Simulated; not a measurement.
CH$_{5}$ClFGaO: molecular dynamics (part 1 of 3)

The run: molecular dynamics of CH$_{5}$ClFGaO. Method and program: RKS B3LYP-D4/def2-SVP.

It belongs to a series of runs on one base structure; here: dynamics from the highest image of the converged band.

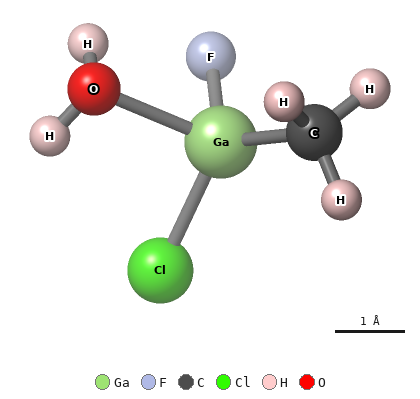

Fig. 1: The starting structure (ball-and-stick view, seen at a tilt). Sticks mark near contacts.

Input file:
```yaml
crystal:
  periodic: [false, false, false]
  atoms:
    - { symbol: Ga, position_ang: [-0.400556, -0.3908, -0.236407] }
    - { symbol: F, position_ang: [0.325426, -1.297274, -1.599802] }
    - { symbol: C, position_ang: [0.315225, -0.573576, 1.573313] }
    - { symbol: Cl, position_ang: [-2.470995, 0.170918, -0.703795] }
    - { symbol: H, position_ang: [0.789087, 0.813119, -1.978486] }
    - { symbol: O, position_ang: [0.416328, 1.309997, -1.22507] }
    - { symbol: H, position_ang: [-0.491992, -0.542728, 2.31858] }
    - { symbol: H, position_ang: [0.859134, -1.525116, 1.665791] }
    - { symbol: H, position_ang: [1.014239, 0.253786, 1.769233] }
    - { symbol: H, position_ang: [-0.355894, 1.781772, -1.583358] }
basis:
  gaussian: { orbitals: def2-SVP }
hamiltonian:
  xc: b3lyp
  dispersion: d4
md:
  timestep: 0.5
  n_steps: 200
  ensemble: nve
  temperature: 300.0
  initial_velocities: maxwell_boltzmann
  seed: 3068
```

Command:
```bash
dft run input.yaml --threads 2 --pin off --max-ram 3072MiB --backend cpu --events-out ev --progress --plain --runs-dir out
```

The program's output:
```
Engine: dft, x86_64-unknown-linux-gnu
Functional definition: B3LYP
  parameter a0 = 0.2
  parameter ax = 0.72
  parameter ac = 0.81
  exchange = (1 - a0 - ax)*slater_x + ax*b88_x + a0*exact_x
  correlation = (1 - ac)*vwn_rpa_c + ac*lyp_c
1215 factors; integrals over basis functions are off by at most 5.3e-4 eV
mean field evaluation 1: about -70763.2950 eV, gradient 7.4e1 eV
mean field evaluation 2: about -70752.0035 eV, gradient 1.1e2 eV
mean field evaluation 4: about -70773.4416 eV, gradient 4.4e0 eV
mean field evaluation 8: about -70773.4911 eV, gradient 1.2e-1 eV
mean field -70773.49110186 eV, -2600.8778259980 hartree, gradient 6.3e-5 eV, S^2 0.000000; 0 other end points of the search recorded, 0 dependent functions left out
the calculation of the forces begins
reference -70773.49135634 eV, -2600.8778353502 hartree; 38, 38 occupied and 79, 79 virtual orbitals, 1215 factors
md step     0: t =     0.00 fs  T =   300.0 K  F+E_penalty+E_count = -70773.83024152 eV  E_kin = 0.310224 eV  conserved = -70773.52001753 eV  (26 SCF iters)
these checks for a lower state are left out or cut short: starts, cluster_reference, orbital_swaps, neighbouring_geometries, increment
1215 factors; integrals over basis functions are off by at most 5.3e-4 eV
mean field evaluation 16: about -70773.4727 eV, gradient 9.4e-1 eV
mean field -70773.48662989 eV, -2600.8776616563 hartree, gradient 7.1e-6 eV, S^2 0.000000; 0 other end points of the search recorded, 0 dependent functions left out
the calculation of the forces begins
reference -70773.48688461 eV, -2600.8776710169 hartree; 38, 38 occupied and 79, 79 virtual orbitals, 1215 factors
md step     1: t =     0.50 fs  T =   295.5 K  F+E_penalty+E_count = -70773.82545493 eV  E_kin = 0.305549 eV  conserved = -70773.51990585 eV  (31 SCF iters, 3 dispersion substeps)
[... from here on the SCF iterations and repeated set-up lines of each step are left out, up to the last step ...]
md step     2: t =     1.00 fs  T =   283.4 K  F+E_penalty+E_count = -70773.81268159 eV  E_kin = 0.293030 eV  conserved = -70773.51965174 eV  (31 SCF iters, 3 dispersion substeps)
md step     3: t =     1.50 fs  T =   267.4 K  F+E_penalty+E_count = -70773.79584499 eV  E_kin = 0.276491 eV  conserved = -70773.51935361 eV  (31 SCF iters, 3 dispersion substeps)
md step     4: t =     2.00 fs  T =   251.9 K  F+E_penalty+E_count = -70773.77959671 eV  E_kin = 0.260485 eV  conserved = -70773.51911170 eV  (31 SCF iters, 3 dispersion substeps)
md step     5: t =     2.50 fs  T =   240.5 K  F+E_penalty+E_count = -70773.76773554 eV  E_kin = 0.248738 eV  conserved = -70773.51899745 eV  (31 SCF iters, 3 dispersion substeps)
md step     6: t =     3.00 fs  T =   235.0 K  F+E_penalty+E_count = -70773.76206574 eV  E_kin = 0.243029 eV  conserved = -70773.51903668 eV  (31 SCF iters, 3 dispersion substeps)
md step     7: t =     3.50 fs  T =   234.8 K  F+E_penalty+E_count = -70773.76197724 eV  E_kin = 0.242772 eV  conserved = -70773.51920573 eV  (31 SCF iters, 3 dispersion substeps)
md step     8: t =     4.00 fs  T =   237.3 K  F+E_penalty+E_count = -70773.76481587 eV  E_kin = 0.245375 eV  conserved = -70773.51944051 eV  (31 SCF iters, 3 dispersion substeps)
md step     9: t =     4.50 fs  T =   239.1 K  F+E_penalty+E_count = -70773.76690701 eV  E_kin = 0.247253 eV  conserved = -70773.51965423 eV  (31 SCF iters, 3 dispersion substeps)
md step    10: t =     5.00 fs  T =   237.1 K  F+E_penalty+E_count = -70773.76492635 eV  E_kin = 0.245161 eV  conserved = -70773.51976541 eV  (31 SCF iters, 3 dispersion substeps)
md step    11: t =     5.50 fs  T =   229.6 K  F+E_penalty+E_count = -70773.75717554 eV  E_kin = 0.237448 eV  conserved = -70773.51972801 eV  (31 SCF iters, 3 dispersion substeps)
md step    12: t =     6.00 fs  T =   217.3 K  F+E_penalty+E_count = -70773.74429249 eV  E_kin = 0.224740 eV  conserved = -70773.51955233 eV  (30 SCF iters, 3 dispersion substeps)
md step    13: t =     6.50 fs  T =   202.9 K  F+E_penalty+E_count = -70773.72907254 eV  E_kin = 0.209767 eV  conserved = -70773.51930557 eV  (30 SCF iters, 3 dispersion substeps)
md step    14: t =     7.00 fs  T =   189.9 K  F+E_penalty+E_count = -70773.71541020 eV  E_kin = 0.196325 eV  conserved = -70773.51908533 eV  (30 SCF iters, 3 dispersion substeps)
md step    15: t =     7.50 fs  T =   181.6 K  F+E_penalty+E_count = -70773.70677605 eV  E_kin = 0.187798 eV  conserved = -70773.51897785 eV  (24 SCF iters, 3 dispersion substeps)
md step    16: t =     8.00 fs  T =   179.7 K  F+E_penalty+E_count = -70773.70487689 eV  E_kin = 0.185856 eV  conserved = -70773.51902116 eV  (24 SCF iters, 3 dispersion substeps)
md step    17: t =     8.50 fs  T =   183.6 K  F+E_penalty+E_count = -70773.70906544 eV  E_kin = 0.189875 eV  conserved = -70773.51919073 eV  (27 SCF iters, 3 dispersion substeps)
md step    18: t =     9.00 fs  T =   190.8 K  F+E_penalty+E_count = -70773.71671855 eV  E_kin = 0.197305 eV  conserved = -70773.51941325 eV  (30 SCF iters, 3 dispersion substeps)
md step    19: t =     9.50 fs  T =   198.0 K  F+E_penalty+E_count = -70773.72436993 eV  E_kin = 0.204769 eV  conserved = -70773.51960091 eV  (30 SCF iters, 3 dispersion substeps)
md step    20: t =    10.00 fs  T =   202.5 K  F+E_penalty+E_count = -70773.72906430 eV  E_kin = 0.209374 eV  conserved = -70773.51969042 eV  (30 SCF iters, 3 dispersion substeps)
md step    21: t =    10.50 fs  T =   202.8 K  F+E_penalty+E_count = -70773.72934202 eV  E_kin = 0.209676 eV  conserved = -70773.51966593 eV  (30 SCF iters, 3 dispersion substeps)
md step    22: t =    11.00 fs  T =   199.2 K  F+E_penalty+E_count = -70773.72549949 eV  E_kin = 0.205942 eV  conserved = -70773.51955758 eV  (30 SCF iters, 3 dispersion substeps)
md step    23: t =    11.50 fs  T =   193.1 K  F+E_penalty+E_count = -70773.71913932 eV  E_kin = 0.199718 eV  conserved = -70773.51942124 eV  (24 SCF iters, 3 dispersion substeps)
md step    24: t =    12.00 fs  T =   186.6 K  F+E_penalty+E_count = -70773.71231409 eV  E_kin = 0.193001 eV  conserved = -70773.51931302 eV  (24 SCF iters, 3 dispersion substeps)
md step    25: t =    12.50 fs  T =   181.2 K  F+E_penalty+E_count = -70773.70666641 eV  E_kin = 0.187400 eV  conserved = -70773.51926644 eV  (24 SCF iters, 3 dispersion substeps)
md step    26: t =    13.00 fs  T =   177.6 K  F+E_penalty+E_count = -70773.70290928 eV  E_kin = 0.183627 eV  conserved = -70773.51928227 eV  (30 SCF iters, 3 dispersion substeps)
md step    27: t =    13.50 fs  T =   175.5 K  F+E_penalty+E_count = -70773.70081144 eV  E_kin = 0.181479 eV  conserved = -70773.51933272 eV  (30 SCF iters, 3 dispersion substeps)
md step    28: t =    14.00 fs  T =   174.3 K  F+E_penalty+E_count = -70773.69961655 eV  E_kin = 0.180236 eV  conserved = -70773.51938068 eV  (30 SCF iters, 3 dispersion substeps)
md step    29: t =    14.50 fs  T =   173.3 K  F+E_penalty+E_count = -70773.69859606 eV  E_kin = 0.179190 eV  conserved = -70773.51940588 eV  (30 SCF iters, 3 dispersion substeps)
md step    30: t =    15.00 fs  T =   172.1 K  F+E_penalty+E_count = -70773.69734931 eV  E_kin = 0.177930 eV  conserved = -70773.51941894 eV  (30 SCF iters, 3 dispersion substeps)
md step    31: t =    15.50 fs  T =   170.4 K  F+E_penalty+E_count = -70773.69565145 eV  E_kin = 0.176203 eV  conserved = -70773.51944848 eV  (24 SCF iters, 3 dispersion substeps)
md step    32: t =    16.00 fs  T =   167.8 K  F+E_penalty+E_count = -70773.69304831 eV  E_kin = 0.173541 eV  conserved = -70773.51950697 eV  (24 SCF iters, 3 dispersion substeps)
md step    33: t =    16.50 fs  T =   163.6 K  F+E_penalty+E_count = -70773.68869596 eV  E_kin = 0.169131 eV  conserved = -70773.51956540 eV  (24 SCF iters, 3 dispersion substeps)
md step    34: t =    17.00 fs  T =   156.9 K  F+E_penalty+E_count = -70773.68180043 eV  E_kin = 0.162234 eV  conserved = -70773.51956628 eV  (30 SCF iters, 3 dispersion substeps)
md step    35: t =    17.50 fs  T =   147.9 K  F+E_penalty+E_count = -70773.67245672 eV  E_kin = 0.152986 eV  conserved = -70773.51947071 eV  (30 SCF iters, 3 dispersion substeps)
md step    36: t =    18.00 fs  T =   138.2 K  F+E_penalty+E_count = -70773.66220259 eV  E_kin = 0.142903 eV  conserved = -70773.51929924 eV  (30 SCF iters, 3 dispersion substeps)
md step    37: t =    18.50 fs  T =   130.1 K  F+E_penalty+E_count = -70773.65369090 eV  E_kin = 0.134561 eV  conserved = -70773.51912970 eV  (27 SCF iters, 3 dispersion substeps)
md step    38: t =    19.00 fs  T =   126.2 K  F+E_penalty+E_count = -70773.64951950 eV  E_kin = 0.130470 eV  conserved = -70773.51904965 eV  (24 SCF iters, 3 dispersion substeps)
md step    39: t =    19.50 fs  T =   127.5 K  F+E_penalty+E_count = -70773.65091501 eV  E_kin = 0.131814 eV  conserved = -70773.51910130 eV  (24 SCF iters, 3 dispersion substeps)
md step    40: t =    20.00 fs  T =   133.3 K  F+E_penalty+E_count = -70773.65708145 eV  E_kin = 0.137821 eV  conserved = -70773.51926038 eV  (24 SCF iters, 3 dispersion substeps)
md step    41: t =    20.50 fs  T =   141.3 K  F+E_penalty+E_count = -70773.66554355 eV  E_kin = 0.146086 eV  conserved = -70773.51945792 eV  (24 SCF iters, 3 dispersion substeps)
md step    42: t =    21.00 fs  T =   148.5 K  F+E_penalty+E_count = -70773.67318785 eV  E_kin = 0.153568 eV  conserved = -70773.51961948 eV  (24 SCF iters, 3 dispersion substeps)
md step    43: t =    21.50 fs  T =   152.5 K  F+E_penalty+E_count = -70773.67742400 eV  E_kin = 0.157731 eV  conserved = -70773.51969330 eV  (24 SCF iters, 3 dispersion substeps)
md step    44: t =    22.00 fs  T =   152.2 K  F+E_penalty+E_count = -70773.67702305 eV  E_kin = 0.157364 eV  conserved = -70773.51965932 eV  (30 SCF iters, 3 dispersion substeps)
md step    45: t =    22.50 fs  T =   147.9 K  F+E_penalty+E_count = -70773.67246575 eV  E_kin = 0.152939 eV  conserved = -70773.51952723 eV  (30 SCF iters, 3 dispersion substeps)
md step    46: t =    23.00 fs  T =   141.6 K  F+E_penalty+E_count = -70773.66580073 eV  E_kin = 0.146466 eV  conserved = -70773.51933472 eV  (30 SCF iters, 3 dispersion substeps)
md step    47: t =    23.50 fs  T =   136.2 K  F+E_penalty+E_count = -70773.66003833 eV  E_kin = 0.140893 eV  conserved = -70773.51914521 eV  (24 SCF iters, 3 dispersion substeps)
md step    48: t =    24.00 fs  T =   134.5 K  F+E_penalty+E_count = -70773.65813774 eV  E_kin = 0.139104 eV  conserved = -70773.51903415 eV  (24 SCF iters, 3 dispersion substeps)
md step    49: t =    24.50 fs  T =   138.0 K  F+E_penalty+E_count = -70773.66181508 eV  E_kin = 0.142754 eV  conserved = -70773.51906143 eV  (24 SCF iters, 3 dispersion substeps)
md step    50: t =    25.00 fs  T =   146.4 K  F+E_penalty+E_count = -70773.67062706 eV  E_kin = 0.151391 eV  conserved = -70773.51923563 eV  (24 SCF iters, 3 dispersion substeps)
md step    51: t =    25.50 fs  T =   157.0 K  F+E_penalty+E_count = -70773.68185488 eV  E_kin = 0.162356 eV  conserved = -70773.51949932 eV  (24 SCF iters, 3 dispersion substeps)
md step    52: t =    26.00 fs  T =   166.0 K  F+E_penalty+E_count = -70773.69140312 eV  E_kin = 0.171653 eV  conserved = -70773.51975014 eV  (30 SCF iters, 3 dispersion substeps)
md step    53: t =    26.50 fs  T =   169.7 K  F+E_penalty+E_count = -70773.69539130 eV  E_kin = 0.175506 eV  conserved = -70773.51988558 eV  (30 SCF iters, 3 dispersion substeps)
md step    54: t =    27.00 fs  T =   166.2 K  F+E_penalty+E_count = -70773.69173991 eV  E_kin = 0.171891 eV  conserved = -70773.51984885 eV  (30 SCF iters, 3 dispersion substeps)
md step    55: t =    27.50 fs  T =   156.1 K  F+E_penalty+E_count = -70773.68106299 eV  E_kin = 0.161414 eV  conserved = -70773.51964870 eV  (30 SCF iters, 3 dispersion substeps)
md step    56: t =    28.00 fs  T =   142.3 K  F+E_penalty+E_count = -70773.66652490 eV  E_kin = 0.147168 eV  conserved = -70773.51935673 eV  (30 SCF iters, 3 dispersion substeps)
md step    57: t =    28.50 fs  T =   129.2 K  F+E_penalty+E_count = -70773.65270741 eV  E_kin = 0.133624 eV  conserved = -70773.51908376 eV  (24 SCF iters, 3 dispersion substeps)
md step    58: t =    29.00 fs  T =   120.8 K  F+E_penalty+E_count = -70773.64387262 eV  E_kin = 0.124933 eV  conserved = -70773.51893956 eV  (27 SCF iters, 3 dispersion substeps)
md step    59: t =    29.50 fs  T =   119.2 K  F+E_penalty+E_count = -70773.64225974 eV  E_kin = 0.123273 eV  conserved = -70773.51898645 eV  (24 SCF iters, 3 dispersion substeps)
md step    60: t =    30.00 fs  T =   123.7 K  F+E_penalty+E_count = -70773.64713147 eV  E_kin = 0.127924 eV  conserved = -70773.51920734 eV  (24 SCF iters, 3 dispersion substeps)
md step    61: t =    30.50 fs  T =   131.1 K  F+E_penalty+E_count = -70773.65504929 eV  E_kin = 0.135540 eV  conserved = -70773.51950915 eV  (25 SCF iters, 3 dispersion substeps)
md step    62: t =    31.00 fs  T =   136.9 K  F+E_penalty+E_count = -70773.66131946 eV  E_kin = 0.141557 eV  conserved = -70773.51976208 eV  (30 SCF iters, 3 dispersion substeps)
md step    63: t =    31.50 fs  T =   137.5 K  F+E_penalty+E_count = -70773.66199872 eV  E_kin = 0.142141 eV  conserved = -70773.51985752 eV  (29 SCF iters, 3 dispersion substeps)
md step    64: t =    32.00 fs  T =   131.3 K  F+E_penalty+E_count = -70773.65558036 eV  E_kin = 0.135826 eV  conserved = -70773.51975440 eV  (29 SCF iters, 3 dispersion substeps)
md step    65: t =    32.50 fs  T =   120.0 K  F+E_penalty+E_count = -70773.64363179 eV  E_kin = 0.124134 eV  conserved = -70773.51949787 eV  (25 SCF iters, 3 dispersion substeps)
md step    66: t =    33.00 fs  T =   107.2 K  F+E_penalty+E_count = -70773.63010067 eV  E_kin = 0.110902 eV  conserved = -70773.51919892 eV  (24 SCF iters, 3 dispersion substeps)
md step    67: t =    33.50 fs  T =    97.3 K  F+E_penalty+E_count = -70773.61960336 eV  E_kin = 0.100621 eV  conserved = -70773.51898258 eV  (24 SCF iters, 3 dispersion substeps)
md step    68: t =    34.00 fs  T =    93.4 K  F+E_penalty+E_count = -70773.61550009 eV  E_kin = 0.096573 eV  conserved = -70773.51892732 eV  (24 SCF iters, 3 dispersion substeps)
md step    69: t =    34.50 fs  T =    96.4 K  F+E_penalty+E_count = -70773.61867420 eV  E_kin = 0.099642 eV  conserved = -70773.51903255 eV  (24 SCF iters, 3 dispersion substeps)
md step    70: t =    35.00 fs  T =   104.7 K  F+E_penalty+E_count = -70773.62751558 eV  E_kin = 0.108284 eV  conserved = -70773.51923150 eV  (24 SCF iters, 3 dispersion substeps)
md step    71: t =    35.50 fs  T =   115.6 K  F+E_penalty+E_count = -70773.63892466 eV  E_kin = 0.119489 eV  conserved = -70773.51943606 eV  (24 SCF iters, 3 dispersion substeps)
md step    72: t =    36.00 fs  T =   125.8 K  F+E_penalty+E_count = -70773.64967259 eV  E_kin = 0.130093 eV  conserved = -70773.51957995 eV  (24 SCF iters, 3 dispersion substeps)
md step    73: t =    36.50 fs  T =   133.3 K  F+E_penalty+E_count = -70773.65746014 eV  E_kin = 0.137824 eV  conserved = -70773.51963611 eV  (24 SCF iters, 3 dispersion substeps)
md step    74: t =    37.00 fs  T =   137.1 K  F+E_penalty+E_count = -70773.66137828 eV  E_kin = 0.141768 eV  conserved = -70773.51961056 eV  (24 SCF iters, 3 dispersion substeps)
md step    75: t =    37.50 fs  T =   137.6 K  F+E_penalty+E_count = -70773.66184168 eV  E_kin = 0.142315 eV  conserved = -70773.51952622 eV  (24 SCF iters, 3 dispersion substeps)
md step    76: t =    38.00 fs  T =   136.2 K  F+E_penalty+E_count = -70773.66022800 eV  E_kin = 0.140817 eV  conserved = -70773.51941147 eV  (25 SCF iters, 3 dispersion substeps)
md step    77: t =    38.50 fs  T =   134.5 K  F+E_penalty+E_count = -70773.65840389 eV  E_kin = 0.139106 eV  conserved = -70773.51929815 eV  (24 SCF iters, 3 dispersion substeps)
md step    78: t =    39.00 fs  T =   134.4 K  F+E_penalty+E_count = -70773.65819582 eV  E_kin = 0.138976 eV  conserved = -70773.51922022 eV  (24 SCF iters, 3 dispersion substeps)
md step    79: t =    39.50 fs  T =   137.0 K  F+E_penalty+E_count = -70773.66083794 eV  E_kin = 0.141629 eV  conserved = -70773.51920886 eV  (24 SCF iters, 3 dispersion substeps)
md step    80: t =    40.00 fs  T =   142.4 K  F+E_penalty+E_count = -70773.66651376 eV  E_kin = 0.147241 eV  conserved = -70773.51927294 eV  (27 SCF iters, 3 dispersion substeps)
md step    81: t =    40.50 fs  T =   149.7 K  F+E_penalty+E_count = -70773.67423861 eV  E_kin = 0.154850 eV  conserved = -70773.51938866 eV  (25 SCF iters, 3 dispersion substeps)
md step    82: t =    41.00 fs  T =   157.4 K  F+E_penalty+E_count = -70773.68223440 eV  E_kin = 0.162726 eV  conserved = -70773.51950840 eV  (25 SCF iters, 3 dispersion substeps)
md step    83: t =    41.50 fs  T =   163.5 K  F+E_penalty+E_count = -70773.68865111 eV  E_kin = 0.169063 eV  conserved = -70773.51958837 eV  (25 SCF iters, 3 dispersion substeps)
md step    84: t =    42.00 fs  T =   166.9 K  F+E_penalty+E_count = -70773.69221738 eV  E_kin = 0.172603 eV  conserved = -70773.51961462 eV  (25 SCF iters, 3 dispersion substeps)
md step    85: t =    42.50 fs  T =   167.2 K  F+E_penalty+E_count = -70773.69246420 eV  E_kin = 0.172864 eV  conserved = -70773.51960020 eV  (24 SCF iters, 3 dispersion substeps)
md step    86: t =    43.00 fs  T =   164.4 K  F+E_penalty+E_count = -70773.68955354 eV  E_kin = 0.169992 eV  conserved = -70773.51956199 eV  (24 SCF iters, 3 dispersion substeps)
md step    87: t =    43.50 fs  T =   159.1 K  F+E_penalty+E_count = -70773.68404013 eV  E_kin = 0.164536 eV  conserved = -70773.51950384 eV  (24 SCF iters, 3 dispersion substeps)
```

Timing: the B3LYP-D4/def2-SVP dynamics run behind this (10 atoms in its input) took 4.4 min of wall time on 2 threads of AMD EPYC 9R45 (Zen 5), with a peak memory of 0.31 GiB. The host was shared, and the program was a development build.
